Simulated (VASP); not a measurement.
# A VASP study of InSe (AM05): structure first, properties next, part 2 of 6

What structure and properties does AM05 give InSe, and how near are they to the measured ones? The start is a computed cell from the Materials Project.

VASP 6.6.1, plane waves and PAW; the level of theory is named at each step.

Still holding for the runs below: The bonds form layers, held to each other by dispersion, which AM05 lacks, so the spacing between them is unreliable.

So far, gap on the k-mesh (eV): step 2 (full relaxation (AM05)) 0.866. The relaxed cell has a = 4.022, c = 18.245 Å (conventional setting).

## Step 3: Second relaxation

Level of this step: AM05; plane waves and PAW (In_d, Se) (VASP).

A relaxation keeps the plane waves of the cell it began with, so it is repeated from the new cell, on a basis made for it. The mesh changes with the cell too.

Contents of INCAR:

```
SYSTEM = InSe
PREC = Accurate
ENCUT = 400
EDIFF = 1E-06
NELM = 100
ISMEAR = 0
SIGMA = 0.05
LREAL = .FALSE.
ALGO = Normal
GGA = AM
NBANDS = 47
LORBIT = 11
LWAVE = .FALSE.
LCHARG = .FALSE.
KPAR = 4
IBRION = 2
NSW = 60
ISIF = 3
EDIFFG = -0.01
```

Contents of POSCAR:

```
InSe
1.0
    4.0218765533      0.0000000000      0.0000000000
   -2.0109382766      3.4830472660      0.0000000000
    0.0000000000      0.0000000000     18.2448494116
In Se
4 4
Direct
    0.3333333300      0.6666666700      0.3262015598
    0.6666666700      0.3333333300      0.8262015598
    0.6666666700      0.3333333300      0.6737984402
    0.3333333300      0.6666666700      0.1737984402
    0.3333333300      0.6666666700      0.6041352859
    0.6666666700      0.3333333300      0.1041352859
    0.6666666700      0.3333333300      0.3958647141
    0.3333333300      0.6666666700      0.8958647141
```

Contents of KPOINTS:

```
Automatic mesh
0
Gamma
7 7 2
0 0 0
```

Potentials, in the order of the species: In_d and Se (PBE family, release 64).

Run with:

```bash
$ mpirun -np 4 vasp_std
```

Output:

```text
[banner, memory and clock lines left out]
running    4 mpi-ranks, on    1 nodes
 distrk:  each k-point on    1 cores,    4 groups
 distr:  one band on    1 cores,    1 groups

 POSCAR found type information on POSCAR InSe
 POSCAR found :  2 types and       8 ions
 [... a notice as in an earlier step ...]

 LDA part: xc-table for (Slater+PW92), standard interpolation
 POSCAR, INCAR and KPOINTS ok, starting setup
 FFT: planning ... GRIDC
 FFT: planning ... GRID_SOFT
 FFT: planning ... GRID
 WAVECAR not read
 entering main loop
       N       E                     dE             d eps       ncg     rms          rms(c)
DAV:   1     0.709783144475E+03    0.70978E+03   -0.29526E+04  1543   0.146E+03
DAV:   2     0.752807801400E+02   -0.63450E+03   -0.61619E+03  1512   0.407E+02
DAV:   3    -0.236836690261E+02   -0.98964E+02   -0.96199E+02  1821   0.181E+02
DAV:   4    -0.298814121042E+02   -0.61977E+01   -0.61466E+01  1768   0.456E+01
DAV:   5    -0.301334393590E+02   -0.25203E+00   -0.25188E+00  1940   0.909E+00    0.982E+00
DAV:   6    -0.292477950971E+02    0.88564E+00   -0.15313E+00  1982   0.167E+01    0.550E+00
DAV:   7    -0.292092743102E+02    0.38521E-01   -0.97971E-01  2212   0.573E+00    0.139E+00
DAV:   8    -0.292037245873E+02    0.55497E-02   -0.10183E-01  2173   0.316E+00    0.993E-01
DAV:   9    -0.292069495652E+02   -0.32250E-02   -0.17888E-02  1818   0.533E-01    0.391E-01
DAV:  10    -0.292076111031E+02   -0.66154E-03   -0.20808E-03  2275   0.433E-01    0.179E-01
DAV:  11    -0.292081660527E+02   -0.55495E-03   -0.13228E-03  1810   0.179E-01    0.297E-02
DAV:  12    -0.292081905913E+02   -0.24539E-04   -0.88295E-05  2601   0.525E-02    0.429E-02
DAV:  13    -0.292082198768E+02   -0.29285E-04   -0.46570E-05  1627   0.252E-02    0.787E-03
DAV:  14    -0.292082208701E+02   -0.99330E-06   -0.17164E-06  1417   0.155E-02
   1 F= -.29208221E+02 E0= -.29208221E+02  d E =-.292082E+02
 curvature:   0.00 expect dE= 0.000E+00 dE for cont linesearch  0.000E+00
 trial: gam= 0.00000 g(F)=  0.243E-04 g(S)=  0.122E-03 ort = 0.000E+00 (trialstep = 0.100E+01)
 search vector abs. value=  0.146E-03
 bond charge predicted
       N       E                     dE             d eps       ncg     rms          rms(c)
DAV:   1    -0.292094974933E+02   -0.12776E-02   -0.36501E-02  1956   0.209E+00    0.219E-01
DAV:   2    -0.292085144769E+02    0.98302E-03   -0.29587E-03  1970   0.695E-01    0.801E-02
DAV:   3    -0.292083218459E+02    0.19263E-03   -0.64488E-04  1978   0.288E-01    0.367E-02
DAV:   4    -0.292083175553E+02    0.42906E-05   -0.55446E-05  1708   0.481E-02    0.220E-02
DAV:   5    -0.292083111888E+02    0.63665E-05   -0.92329E-06  2048   0.324E-02    0.120E-02
DAV:   6    -0.292083104240E+02    0.76479E-06   -0.23910E-06  1293   0.110E-02
   2 F= -.29208310E+02 E0= -.29208310E+02  d E =-.895540E-04
[... from here on, the cycles between the ionic steps are left out ...]
   3 F= -.29208313E+02 E0= -.29208313E+02  d E =-.923641E-04
   4 F= -.29208316E+02 E0= -.29208316E+02  d E =-.954393E-04
   5 F= -.29208311E+02 E0= -.29208311E+02  d E =-.901724E-04
   6 F= -.29208374E+02 E0= -.29208374E+02  d E =-.629859E-04
   7 F= -.29208450E+02 E0= -.29208450E+02  d E =-.138793E-03
   8 F= -.29208524E+02 E0= -.29208524E+02  d E =-.745093E-04
   9 F= -.29208719E+02 E0= -.29208719E+02  d E =-.268671E-03
  10 F= -.29208980E+02 E0= -.29208980E+02  d E =-.530487E-03
  11 F= -.29208985E+02 E0= -.29208985E+02  d E =-.534988E-03
  12 F= -.29209070E+02 E0= -.29209070E+02  d E =-.620138E-03
  13 F= -.29209151E+02 E0= -.29209151E+02  d E =-.810254E-04
  14 F= -.29209360E+02 E0= -.29209360E+02  d E =-.289711E-03
  15 F= -.29209629E+02 E0= -.29209629E+02  d E =-.558683E-03
  16 F= -.29209599E+02 E0= -.29209599E+02  d E =-.528824E-03
  17 F= -.29209704E+02 E0= -.29209704E+02  d E =-.634005E-03
  18 F= -.29209797E+02 E0= -.29209797E+02  d E =-.929310E-04
  19 F= -.29210059E+02 E0= -.29210059E+02  d E =-.354981E-03
  20 F= -.29210520E+02 E0= -.29210520E+02  d E =-.815745E-03
  21 F= -.29211208E+02 E0= -.29211208E+02  d E =-.150367E-02
  22 F= -.29211494E+02 E0= -.29211494E+02  d E =-.178988E-02
  23 F= -.29211633E+02 E0= -.29211633E+02  d E =-.192881E-02
  24 F= -.29211527E+02 E0= -.29211527E+02  d E =-.182261E-02
  25 F= -.29211611E+02 E0= -.29211611E+02  d E =-.190673E-02
  26 F= -.29211630E+02 E0= -.29211630E+02  d E =-.192578E-02
  27 F= -.29211747E+02 E0= -.29211747E+02  d E =-.117420E-03
  28 F= -.29211787E+02 E0= -.29211787E+02  d E =-.157520E-03
  29 F= -.29211822E+02 E0= -.29211822E+02  d E =-.349593E-04
 trial-energy change:   -0.000035  1 .order   -0.000056   -0.000085   -0.000026
 step:   1.0108(harm=  1.0108)  dis= 0.00351  next Energy=   -29.211849 (dE=-0.614E-04)
 bond charge predicted
       N       E                     dE             d eps       ncg     rms          rms(c)
DAV:   1    -0.292119187158E+02   -0.95568E-04   -0.26475E-02  2136   0.919E-01    0.774E-02
DAV:   2    -0.292118476389E+02    0.71077E-04   -0.86007E-04  2042   0.254E-01    0.296E-02
DAV:   3    -0.292118226248E+02    0.25014E-04   -0.70902E-05  1984   0.849E-02    0.141E-02
DAV:   4    -0.292118188451E+02    0.37797E-05   -0.15094E-05  2071   0.246E-02    0.674E-03
DAV:   5    -0.292118184780E+02    0.36708E-06   -0.16960E-06   951   0.878E-03
  30 F= -.29211818E+02 E0= -.29211818E+02  d E =-.312034E-04
 curvature:  -8.01 expect dE=-0.448E-03 dE for cont linesearch -0.863E-06
 trial: gam= 0.27648 g(F)=  0.145E-04 g(S)=  0.415E-04 ort =-0.144E-04 (trialstep = 0.764E+00)
 search vector abs. value=  0.195E-03
 reached required accuracy - stopping structural energy minimisation
```

Elapsed: 5.6 min, on 4 MPI ranks of Intel Xeon 6975P-C (Granite Rapids), shared host; peak memory 1.4 GiB; 22 min of CPU time.

From OUTCAR (step 3):

```text
  LATTYP: Found a hexagonal cell.
 ALAT       =     4.0218765533
 C/A-ratio  =     4.5364021421

 Found     16 irreducible k-points:

   k-points           NKPTS =     16   k-points in BZ     NKDIM =     16   number of bands    NBANDS=     47

   ENCUT  =  400.0 eV  29.40 Ry    5.42 a.u.   6.56  6.56 29.75*2*pi/ulx,y,z

   NELECT =      76.0000    total number of electrons

 E-fermi :   2.7008

 k-point     1 :       0.0000    0.0000    0.0000
  band No.  band energies     occupation
    ...
     34       1.7516      2.00000
     35       1.7746      2.00000
     36       1.7746      2.00000
     37       1.8608      2.00000
     38       2.4962      2.00000
     39       3.5533      0.00000
     40       4.1136      0.00000
     41       4.9645      0.00000
     42       5.0012      0.00000
     43       7.2090      0.00000
    ...

 k-point     2 :       0.1429    0.0000    0.0000
  band No.  band energies     occupation
    ...
     34       1.4581      2.00000
     35       1.5356      2.00000
     36       1.5655      2.00000
     37       2.0357      2.00000
     38       2.4639      2.00000
     39       4.4611      0.00000
     40       4.7978      0.00000
     41       5.6736      0.00000
     42       5.7512      0.00000
     43       6.4888      0.00000
    ...

  Total        0.0210536      0.0210536      0.0773941      0.0000000     -0.0000000      0.0000000
  in kB        0.1273805      0.1273805      0.4682559      0.0000000     -0.0000000      0.0000000
  external PRESSURE =       0.2410056 kB  Pullay stress =       0.0000000 kB

  energy-cutoff  :      400.00
  volume of cell :      264.81
      direct lattice vectors                 reciprocal lattice vectors
     4.021140297 -0.000000000 -0.000000000     0.248685678  0.143578743  0.000000000
    -2.010570148  3.482409649 -0.000000000     0.000000000  0.287157486  0.000000000
     0.000000000 -0.000000000 18.910626210     0.000000000  0.000000000  0.052880322

 POSITION                                       TOTAL-FORCE (eV/Angst)
 -----------------------------------------------------------------------------------
     -0.00000      2.32161      6.11709        -0.000000      0.000000      0.008658
      2.01057      1.16080     15.57240         0.000000      0.000000      0.008658
      2.01057      1.16080     12.79354        -0.000000     -0.000000     -0.008658
     -0.00000      2.32161      3.33822        -0.000000     -0.000000     -0.008658
     -0.00000      2.32161     11.52289         0.000000     -0.000000     -0.000300
      2.01057      1.16080      2.06758         0.000000      0.000000     -0.000300
      2.01057      1.16080      7.38773         0.000000      0.000000      0.000300
     -0.00000      2.32161     16.84305         0.000000     -0.000000      0.000300
 -----------------------------------------------------------------------------------
    total drift:                                0.000008     -0.000005      0.000007

  FREE ENERGIE OF THE ION-ELECTRON SYSTEM (eV)
  ---------------------------------------------------
  free  energy   TOTEN  =       -29.2118184780 eV

  energy  without entropy=      -29.2118184780  energy(sigma->0) =      -29.21181848

 total charge
# of ion       s       p       d       tot
------------------------------------------
    1        0.859   0.673   9.886  11.417
    2        0.859   0.673   9.886  11.417
    3        0.859   0.673   9.886  11.417
    4        0.859   0.673   9.886  11.417
    5        1.470   2.336   0.022   3.828
    6        1.470   2.336   0.022   3.828
    7        1.470   2.336   0.022   3.828
    8        1.470   2.336   0.022   3.828
--------------------------------------------------
tot          9.316  12.034  39.629  60.980

[... 4 parts as in an earlier step ...]

[... 7 further parts left out ...]
```

Step by step (22 of 30):

| step | energy less that of the first step (eV) | largest force (eV/Å) | pressure (GPa) | volume (Å³) |
| --- | --- | --- | --- | --- |
| 1 | 0.0000 | 0.0095 | 0.04 | 255.58 |
| 2 | -0.0001 | 0.0152 | -0.01 | 255.91 |
| 4 | -0.0001 | 0.0166 | -0.01 | 256.00 |
| 5 | -0.0001 | 0.0186 | -0.02 | 256.12 |
| 7 | -0.0002 | 0.0326 | -0.01 | 256.40 |
| 8 | -0.0003 | 0.0297 | 0.00 | 256.42 |
| 9 | -0.0005 | 0.0220 | 0.01 | 256.50 |
| 11 | -0.0008 | 0.0275 | 0.11 | 256.93 |
| 12 | -0.0008 | 0.0105 | 0.07 | 256.79 |
| 13 | -0.0009 | 0.0137 | 0.07 | 256.94 |
| 15 | -0.0014 | 0.0390 | -0.01 | 258.31 |
| 16 | -0.0014 | 0.0724 | -0.12 | 260.14 |
| 18 | -0.0016 | 0.0532 | -0.06 | 259.33 |
| 19 | -0.0018 | 0.0474 | -0.07 | 259.74 |
| 20 | -0.0023 | 0.0349 | -0.06 | 260.58 |
| 22 | -0.0033 | 0.0347 | -0.05 | 265.56 |
| 23 | -0.0034 | 0.0231 | -0.06 | 264.66 |
| 24 | -0.0033 | 0.0105 | -0.06 | 263.45 |
| 26 | -0.0034 | 0.0187 | -0.06 | 264.38 |
| 27 | -0.0035 | 0.0164 | -0.01 | 264.41 |
| 29 | -0.0036 | 0.0027 | 0.04 | 264.70 |
| 30 | -0.0036 | 0.0087 | 0.02 | 264.81 |

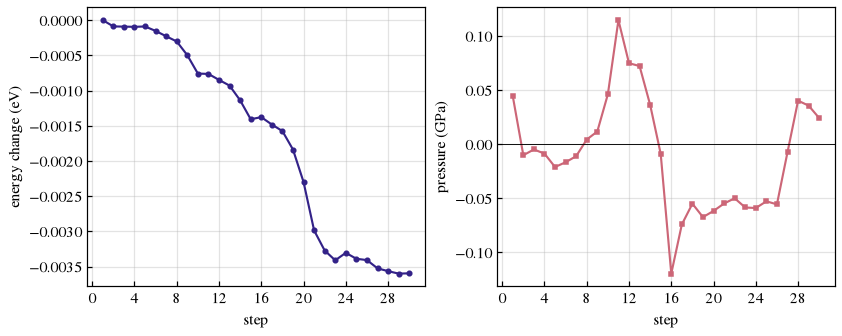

Energy and pressure along the relaxation.

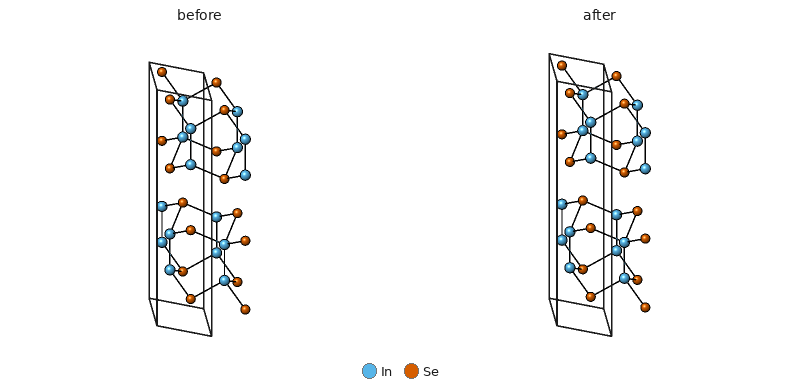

Before and after, at one scale.

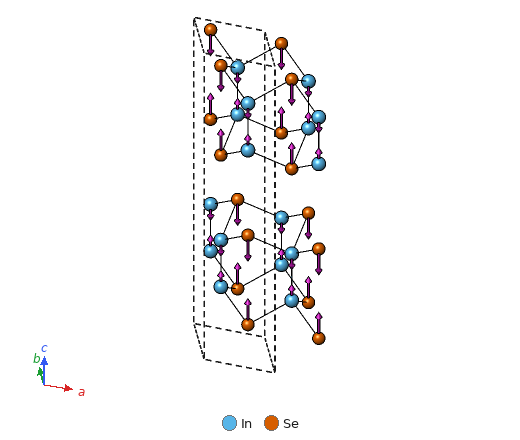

Displacements in the relaxation, exaggerated, measured against the changing cell; the longest in the cell stands for 0.10 Å. 2×2×1 cells are drawn.

| conventional cell, symmetrised | before | after | change |
| --- | --- | --- | --- |
| a (Å) | 4.022 | 4.021 | -0.0 % |
| b (Å) | 4.022 | 4.021 | -0.0 % |
| c (Å) | 18.245 | 18.911 | +3.6 % |
| volume (Å³/atom) | 31.95 | 33.10 | +3.6 % |

The atoms that moved most (Å, as changes of fractional coordinates times the final cell):

| atom | dx | dy | dz | length |
| --- | --- | --- | --- | --- |
| Se8 | 0.000 | 0.000 | -0.098 | 0.098 |
| Se5 | 0.000 | 0.000 | 0.098 | 0.098 |
| Se7 | 0.000 | 0.000 | -0.098 | 0.098 |
| Se6 | 0.000 | 0.000 | 0.098 | 0.098 |
| In4 | 0.000 | 0.000 | 0.052 | 0.052 |
| In3 | 0.000 | 0.000 | 0.052 | 0.052 |
| In2 | 0.000 | 0.000 | -0.052 | 0.052 |
| In1 | 0.000 | 0.000 | -0.052 | 0.052 |

The relaxed structure:

```cif
data_structure
_symmetry_space_group_name_H-M 'P 1'
_symmetry_Int_Tables_number 1
_cell_length_a 4.0211
_cell_length_b 4.0211
_cell_length_c 18.9106
_cell_angle_alpha 90.000
_cell_angle_beta 90.000
_cell_angle_gamma 120.000
_cell_volume 264.81
loop_
_atom_site_label
_atom_site_type_symbol
_atom_site_fract_x
_atom_site_fract_y
_atom_site_fract_z
_atom_site_occupancy
In1 In 0.33333 0.66667 0.32347 1
In2 In 0.66667 0.33333 0.82347 1
In3 In 0.66667 0.33333 0.67653 1
In4 In 0.33333 0.66667 0.17653 1
Se5 Se 0.33333 0.66667 0.60933 1
Se6 Se 0.66667 0.33333 0.10933 1
Se7 Se 0.66667 0.33333 0.39067 1
Se8 Se 0.33333 0.66667 0.89067 1
```

This step gave:

```
irreducible k-points            : 16
free energy (TOTEN)             : -29.21 eV
Fermi energy                    : 2.701 eV
pressure                        : 0.02410 GPa
SCF cycles over all ionic steps : 196
gap on the k-mesh               : 1.057 eV
least direct gap on the k-mesh  : 1.057 eV
```

It ends with a largest force of 0.009 eV/Å and a pressure of 0.02 GPa.

[end of part 2 of 6]

[Lines on the potential files, build, host, timing and source positions are cut from VASP's logs without a mark.]

[Logs are printed without paths, hosts, clocks, repeated set-up lines and the standing remarks that a program may print on its own settings, such as how far it seeks lower states.]

[Hosts, paths, dates, database ids (printed as entryN), source tags and the programs' standing remarks are cut or masked in the printed files.]

[A measured line is paired with the nearest computed mode of its activity, which favours agreement.]

[In band tables of VASP the shares of atoms and orbitals are scaled to a sum of 1 inside the atoms' spheres.]
